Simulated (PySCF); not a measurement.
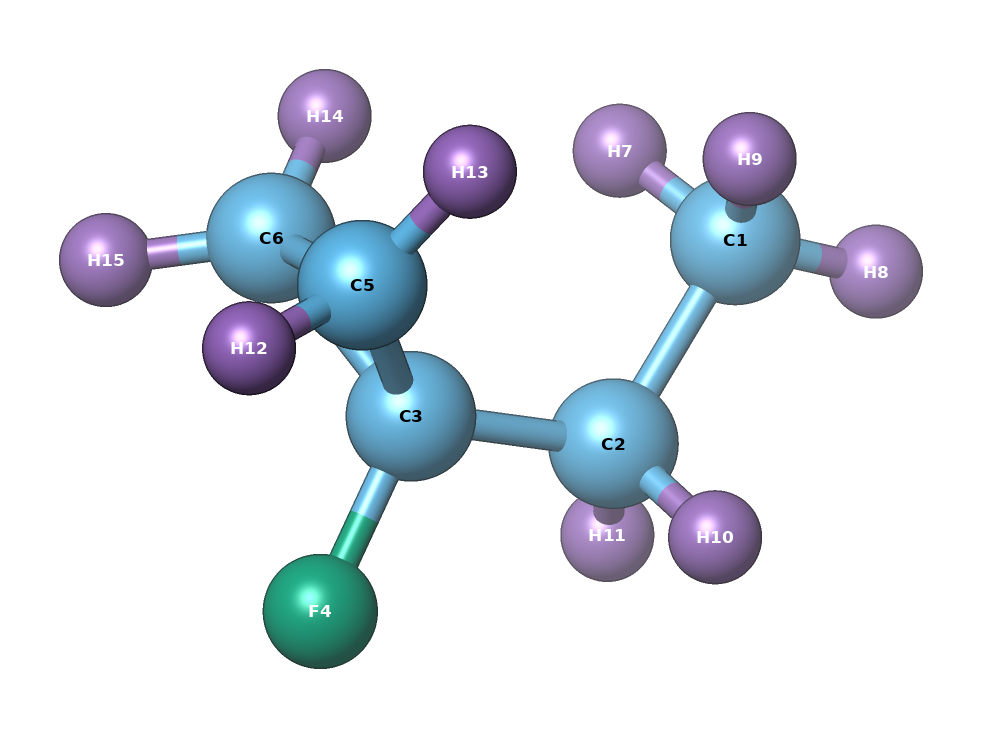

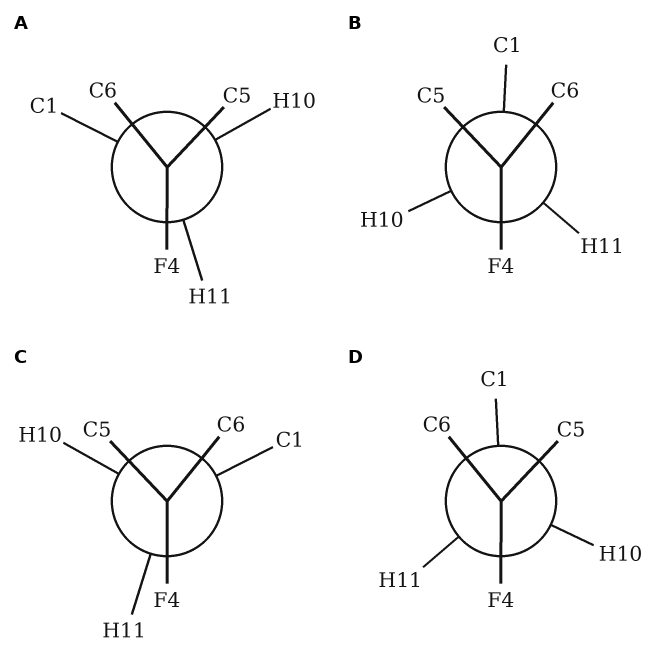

Depth is shown by fading: the farther an atom, the more it takes the colour of the background. Bonds that would overlap in a projection are set slightly apart. Geometry: a frame of a GFN2-xTB molecular-dynamics simulation, not a minimum.

**Which Newman projection shows the view along C3–C2, with C3 in front?**

D. The torsion angle F4–C3–C2–C1 is 177°, antiperiplanar (anti).

The PBE0/pcSseg-1 NMR shielding run behind this (15 atoms in its input) took 37 s of wall time on one thread (processor not recorded).
